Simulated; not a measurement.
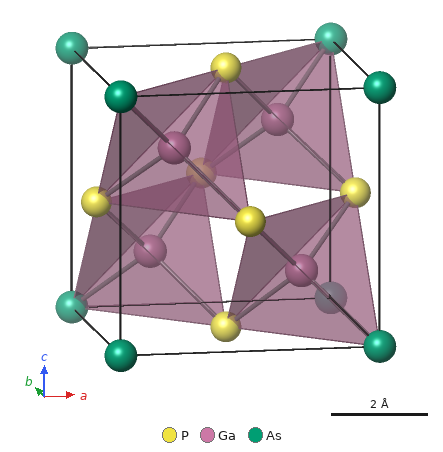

Polyhedral drawing of the structure, looking slightly off an axis. Lines trace the edges of the conventional unit cell.

Ga4AsP3, space group P-43m (No. 215), a = 5.50 Å, b = 5.50 Å, c = 5.50 Å, α = 90.00°, β = 90.00°, γ = 90.00°.

All computed values are from difference of finished runs, DFT, PBE with spin-orbit coupling, plane waves, PAW. Settings: cutoff 420 eV.

Question: What is the band gap, if any?

Answer: A semiconductor at this level, with a gap of 1.25 eV.

Provenance: a structure type filled with these elements by a generator (whether the compound takes this form wasn't checked). Earlier steps of the study, as a rule a relaxation of our own, may have changed the cell and positions, so they can lie some per cent off the listed ones. The program was used for an electronic-structure calculation on it.
